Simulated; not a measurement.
# Hybrid functionals on antifluorite-type Na2S, size series (336 atoms), part 2 of 2

Aim: see how levels and forces of antifluorite-type Na2S, size series (336 atoms) change from semilocal to hybrid functionals, and at what cost.

Kohn-Sham DFT, PBE, PAW (set soft_2), plane waves.

The cell: 112 S and 224 Na. Only the Γ point is sampled, in a cell whose shortest periodic width is 13 Å.

So far. Step 2 (Plane-wave single point): Mean Löwdin charges: Na +0.64, S -1.18 e (they miss 0.37 % of the electrons, so they add up to more than the cell's charge). The largest share in the top eV of filled states is S p (96 % of the projected weight), and in the lowest eV of empty states Na s (66 % of the projected weight).

## 4. Functional HSE06

HSE06 mixes in a quarter of exact exchange at short range, which counters self-interaction, at a higher cost.

This step: Kohn-Sham DFT, HSE06, PAW (set soft_2), plane waves.

Contents of input.yaml:

```yaml
crystal:
  lattice:
    - [13.08, 0.0, 0.0]
    - [0.0, 13.08, 0.0]
    - [0.0, 0.0, 45.78]
  atoms:
    [... the 336 atom lines of step 2 ...]
kpoints:
  mp_grid: { grid: [1, 1, 1] }
hamiltonian:
  xc: hse06
scf:
  occupations: { method: fixed }
output:
  forces: true
  stress: true
  populations: true
  dos:
    method: { smearing: { sigma: 0.08 } }
    de: 0.1
    projected: { site_lists: { Na: [Na], S: [S] } }
  eigenvalues: true
```

On the command line:

```console
$ dft run input.yaml --threads 32 --pin off --max-ram 143360MiB --backend cuda --events-out ev --progress --plain --runs-dir out
```

Numbers of over 12 decimals in the logs are rounded to 6 here.

Output:

```text
Warning: output.stress: scf.convergence.dr2_threshold = 1e-7 eV (the SCF's general default) is looser than the 1.6e-9 eV advised for a printed stress (1e-10 eV for each atom of the cell: 336, of which 16 are counted). What an SCF threshold leaves in a stress goes as its square root, and in the free energy as the threshold itself, and one threshold admits the most on a small cell: [...]
Warning: output.stress: scf.exx.energy_threshold = 1e-6 eV is looser than the 1.6e-7 eV advised for a stress under a hybrid functional (1e-8 eV for each atom of the cell: 336, of which 16 are counted). Every SCF of the exchange loop can meet its threshold on dr2 while the loop round them stops early: [...]
[...]
davidson cushion auto → on  (no smearing: the cushion is to keep the highest requested band from converging to the state above it; pin scf.eigensolver.cushion to override)
[...]
GPU FFT provider: cuFFT
GPU libraries: cuBLAS 13.8.1, cuFFT 12.4.0, cuSOLVER 12.3.2
[...]
Crystal: 336 atoms, lattice volume = 7832.335 Å³
Basis set: ecut = 420 eV, 152961 PW (Γ), exchange–correlation on 180×180×640 points (8 copies of the dense FFT grid, shifted against one another)
Bands: 1680, of which v1, the nominal top of the filled ones, is band 1344 counted from 1 (1343 counted from 0)
Symmetry: 1 space group operations
[...]
k-points: 1
[...]
GPU buffer pool allocated for 2592000 grid points (all kernels)
[...]
SCF iter   1: F=—  HF=-434350.148151 eV  |F-HF|=—  |Δ(HF+E_count)|=         —  Δρ=1.11e-3  dr2=2.16e-1  ethr=1.77e-3  ⟨swp⟩=14.0  Hψ=9916  notcnv=0  reapply=1
[...]
SCF iter   4: F=-434350.137343 eV  HF=-434350.137218 eV  |F-HF|=1.24e-4  |Δ(HF+E_count)|=   6.59e-4  Δρ=5.44e-5  dr2=5.07e-4  ethr=4.78e-8  ⟨swp⟩=5.0  Hψ=4535  notcnv=0
SCF 1 stopped early in 4 iterations: F = -434350.137343 eV  dr2 = 5.07e-4
[...]
GPU FFT provider: cuFFT
GPU libraries: cuBLAS 13.8.1, cuFFT 12.4.0, cuSOLVER 12.3.2
[...]
GPU buffer pool allocated for 2592000 grid points (all kernels)
[...]
Exchange kernel: α = 0.2500, screened, ω = 0.2079 Å⁻¹, Wigner–Seitz truncation, v(0) = 1017.1726 eV·Å³, q-mesh 1×1×1, nearest image of the exchange supercell L = 13.08 Å, pair-density grid 60×60×192, without the augmentation charges, whose exchange is taken in its separable form (sized by the pseudopotential files, [...]
Frozen-core exchange: fock
SCF iter   1: F=—  HF=-434462.152450 eV  |F-HF|=—  |Δ(HF+E_count)|=         —  Δρ=5.20e-3  dr2=1.25e0  ethr=1.89e-7  ⟨swp⟩=10.0  Hψ=11459  notcnv=0  reapply=1
[...]
SCF iter   6: F=—  HF=-434461.827578 eV  |F-HF|=—  |Δ(HF+E_count)|=   1.33e-4  Δρ=2.02e-5  dr2=1.93e-4  ethr=3.00e-8  ⟨swp⟩=4.0  Hψ=4574  notcnv=0
SCF iter   7: F=-434461.827528 eV  HF=-434461.827530 eV  |F-HF|=2.01e-6  |Δ(HF+E_count)|=   4.79e-5  Δρ=6.00e-6  dr2=3.40e-5  ethr=6.04e-9  ⟨swp⟩=4.0  Hψ=4324  notcnv=0
SCF 2 stopped early in 7 iterations: F = -434461.827528 eV  dr2 = 3.40e-5
  Residual-converged pass: ⟨swp⟩=3.0  Hψ=4689  notcnv=0  max |occ|·‖R‖ = 4.4e-6 eV (tolerance 6.7e-6 eV)  dr2=3.39e-5  dr2_onsite=9.31e-8  max |Δocc| = 0.0e0
[...]
hybrid outer 1: dexx = +3.995e-1 eV, tail = 6.94e-4 eV
GPU FFT provider: cuFFT
GPU libraries: cuBLAS 13.8.1, cuFFT 12.4.0, cuSOLVER 12.3.2
[...]
GPU buffer pool allocated for 2592000 grid points (all kernels)
[...]
Frozen-core exchange: fock
SCF iter   1: F=—  HF=-434461.817011 eV  |F-HF|=—  |Δ(HF+E_count)|=         —  Δρ=4.77e-5  dr2=8.72e-5  ethr=1.29e-7  ⟨swp⟩=5.0  Hψ=3779  notcnv=0
[...]
SCF iter   5: F=-434461.816970 eV  HF=-434461.816970 eV  |F-HF|=5.06e-9  |Δ(HF+E_count)|=   9.14e-9  Δρ=1.18e-7  dr2=1.06e-8  ethr=4.37e-11 (applied; sched 1.00e-12)  ⟨swp⟩=2.0  Hψ=3700  notcnv=0
SCF 3 converged in 5 iterations: F = -434461.816970 eV  dr2 = 1.06e-8
[...]
hybrid outer 2: dexx = +8.956e-6 eV, tail = 1.12e-7 eV, Δε = 2.84e-3 eV (about 5.29e-5 eV left of the loop's levels), ΔF = 2.01e-3 eV/Å (tail 2.17e-4)
GPU FFT provider: cuFFT
GPU libraries: cuBLAS 13.8.1, cuFFT 12.4.0, cuSOLVER 12.3.2
[...]
GPU buffer pool allocated for 2592000 grid points (all kernels)
[...]
Frozen-core exchange: fock
SCF iter   1: F=—  HF=-434461.816969 eV  |F-HF|=—  |Δ(HF+E_count)|=         —  Δρ=2.20e-7  dr2=9.30e-9  ethr=2.40e-11 (applied; sched 2.08e-11)  ⟨swp⟩=10.0  Hψ=4735  notcnv=0  reapply=1
SCF iter   2: F=-434461.816969 eV  HF=-434461.816969 eV  |F-HF|=1.98e-9  |Δ(HF+E_count)|=   1.69e-9  Δρ=1.04e-7  dr2=2.25e-9  ethr=4.37e-11 (applied; sched 1.00e-12)  ⟨swp⟩=2.0  Hψ=3700  notcnv=0
SCF 4 converged in 2 iterations: F = -434461.816969 eV  dr2 = 2.25e-9
[...]
the search or the solves at the SCF's close seem to have found levels that the self-consistency loop had missed (the run counts 1). By its estimate they hold under 1e-12 electrons; where the run keeps them, the occupations were computed again with them
hybrid SCF converged: 3 outer / 14 inner (+4 warm-up), last move |dexx| = 7.93e-10 eV, tail = 5.03e-9 eV
Stability not checked: this state was not tested for a lower state beside it, because the functional holds exact exchange (a hybrid, or Hartree-Fock), whose exchange loop this test does not read (fock_operator; see scf.lower_state_search)
Free energy (F): -434461.816969 eV
Frozen-core exchange: fock
[...]
Internal energy: -434461.816969 eV  (E = F + TS)
E sigma→0 (E₀):  -434461.816969 eV
Fermi energy:    1.379282 eV
[...]
Σ components = -434461.816969   (vs F -434461.816969, Δ=5.82e-11)
--- Forces (eV/Å), atoms counted from 1 ---
[... 336 lines of forces left out ...]
  max |Σ_I F_I| component: 3.98e-4 eV/Å
--- Stress (GPa, compression-positive) ---
       -0.161761      -0.004911       0.022495
       -0.004911      -0.161879      -0.005233
        0.022495      -0.005233      -0.184404
  P = ⅓ Tr σ = -0.1693 GPa (-1.693 kbar)
--- Band table (eV) ---
[... left out ...]
--- Löwdin populations: 336 sites ---
  site symbol       q [e]
[... 336 lines, one an atom, left out ...]
  spilling = 0.003756 (of n_electrons = 2688.000000)
```

Wall time 3.7 min (1 × NVIDIA GB200 with 32 threads of Arm Neoverse V2, shared host); peak memory 50 GiB; 73 min of CPU time.

That memory is the host's; the program planned up to 51.2 GiB on the GPU.

The program notes that the exchange threshold is loose for the stress and the SCF threshold is loose for the stress.

Forces differ from the reference by 3.6 meV/Å r.m.s., 3.5 % of their size; the pressure by -0.60 GPa and the gap by +0.98 eV. It took 3.7 min and 18 cycles; the reference's time can't be set against it, since the two runs asked for unlike analyses.

Numbers from this run:

```
free energy                                      : -434461.8170 eV
free energy per atom                             : -1293.0411 eV/atom
SCF cycles                                       : 18
pressure                                         : -0.1693 GPa
r.m.s. force component                           : 0.1039 eV/Å
longest force                                    : 0.5368 eV/Å
Fermi energy                                     : 1.379 eV
gap (highest filled to lowest empty level) : 3.402 eV
spilling of the projection                       : 0.003756
```

Length of the force by element:

```tsv
element	coordination	atoms	mean length of the force (eV/Å)	spread	least	most
Na	all	224	0.137	0.0605	0.0293	0.44
S	all	112	0.212	0.086	0.0642	0.537
```

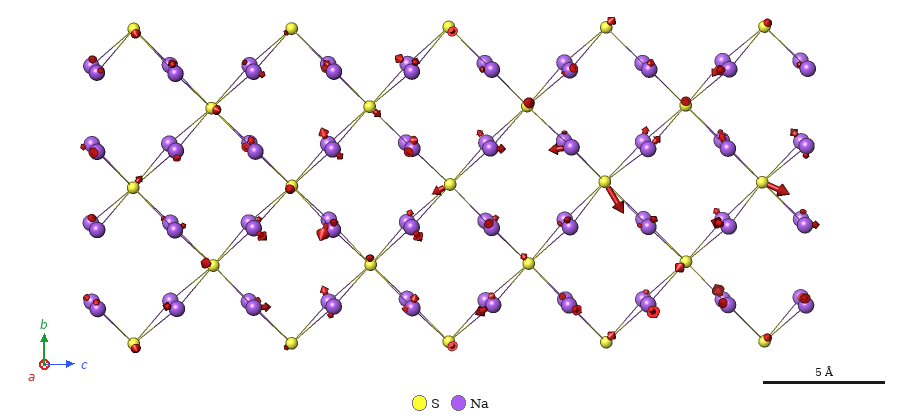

Forces as arrows; the longest in the cell is 0.537 eV/Å. Drawn is a stretch of 30 Å of the 46 Å that the cell measures along c and a slice 4 Å thick, seen along the normal of the bc plane.

Löwdin charges by element (they lack the spilled electrons, 0.030 e an atom on average):

```tsv
element	coordination	atoms	mean charge (e)	spread	least	most
Na	all	224	0.653	8.0e-4	0.650	0.655
S	all	112	-1.22	0.0017	-1.22	-1.21
```

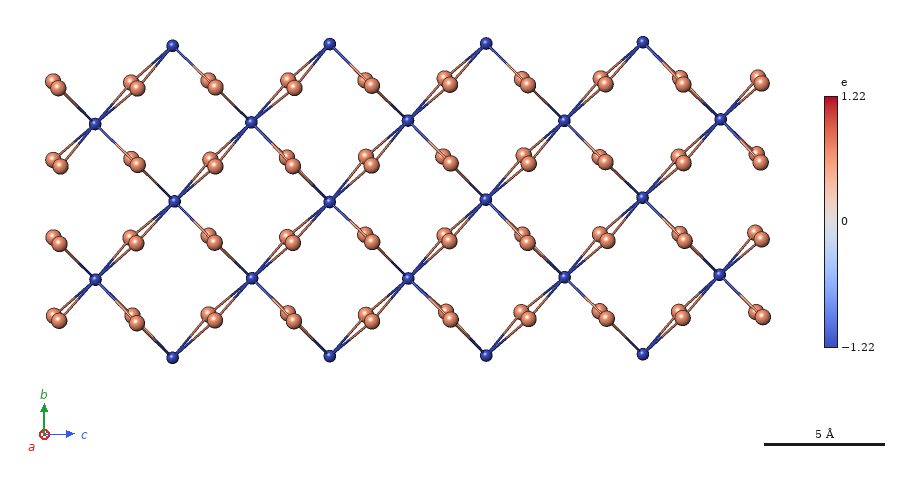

Atoms coloured by Löwdin charge. Drawn is a stretch of 30 Å of the 46 Å that the cell measures along c and a slice 4 Å thick, seen along the normal of the bc plane.

Density of states as counts of states in windows of 1 eV (from the Fermi level), total and some projections:

```tsv
from (eV)	to (eV)	total	S p	Na s	S s
-18	-12	0.0	0.0	0.0	0.0
-12	-11	117.8	0.0	16.6	100.7
-11	-10	106.2	0.0	7.4	98.2
-10	-3	0.0	0.0	0.0	0.0
-3	-2	0.1	0.1	0.0	0.0
-2	-1	252.2	201.2	46.1	2.7
-1	0	417.7	401.0	8.1	0.5
0	1	1.9	1.8	0.0	0.0
1	3	0.0	0.0	0.0	0.0
3	4	6.0	0.2	4.1	1.6
4	5	35.8	2.9	10.5	2.7
```

The curve was stored every 0.100 eV, coarse against its broadening of 0.08 eV, so these counts are rough.

With fixed occupations the program's Fermi level is the highest filled level; weight inside the gap is the broadening of levels at its edges.

Between -26 and -18 eV lie 1344 more states.

The stored curve holds about 2240 of the 2688 electrons; the rest, give or take the few that broadening carries across the Fermi level, lie in deeper levels below its range.

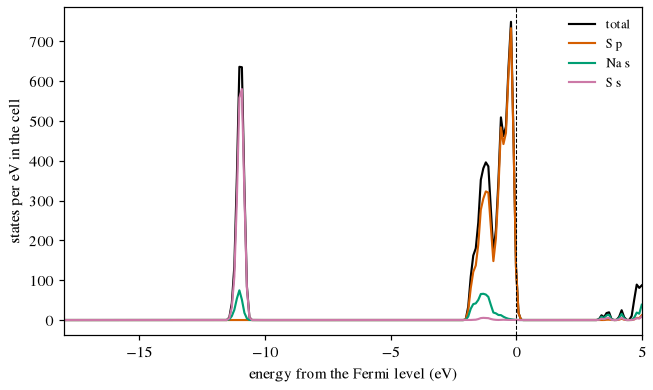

Total and projected density of states, with the broadening of the input.

Not all projections were asked for or kept, so they needn't add up to the total.

The levels nearest the highest filled one (over half full), pooled over k-points and spins:

```tsv
level less the highest filled one (eV)	occupation
-0.0816	2
-0.0616	2
-0.0578	2
-0.0224	2
-0.0055	2
0	2
3.40	0
3.63	0
3.65	0
4.17	0
4.19	0
4.67	0
```

## 5. All settings compared

Each row is set against the plane-wave reference (Kohn-Sham DFT, PBE, PAW (set soft_2), plane waves; r.m.s. force component 0.102 eV/Å). Times are for 1 × NVIDIA GB200 with 32 threads of Arm Neoverse V2, shared host. The reference's time includes grids, which some other runs skip.

```tsv
run	Δ force, r.m.s. (meV/Å)	share of r.m.s. force (%)	Δ pressure (GPa)	Δ gap (eV)	cycles	time	host memory (GiB)	planned on the GPU (GiB)
reference	-	-	-	-	8	7 s	3.1	26
functional HSE06	3.62	3.55	-0.601	0.984	18	3.7 min	50	51
```

## 6. Outcome

```yaml
free_energy_per_atom: -1292.7094 eV/atom
density: 1.853 g/cm³
pressure: 0.4313 GPa
r_m_s_force_component: 0.1021 eV/Å
spacing_of_highest_filled_and_lowest_empty_level: 2.419 eV
wall_time_of_the_2_dft_runs: 3.8 min
```

**Reading.** Changes of model move the forces as follows: functional HSE06 (3.5 %). The gap changes by +0.98 eV with HSE06.

Between filled and empty levels lie 2.42 eV at Γ alone; the mesh holds the band edges only if they fold onto it, so the gap at this level can be narrower or closed, while semilocal functionals tend to narrow gaps against experiment. Counting bonds as in the table, all Na atoms have 4 and all S atoms have 8 bonded neighbours.

Caveats: The geometry was built by rule, was displaced at random and isn't relaxed at this level: its force components are 0.10 eV/Å r.m.s.

[Logs are printed without paths, hosts, clocks, repeated set-up lines and the standing remarks that a program may print on its own settings, such as how far it seeks lower states.]

[Hosts, paths, dates, database ids (printed as entryN), source tags and the programs' standing remarks are cut or masked in the printed files.]
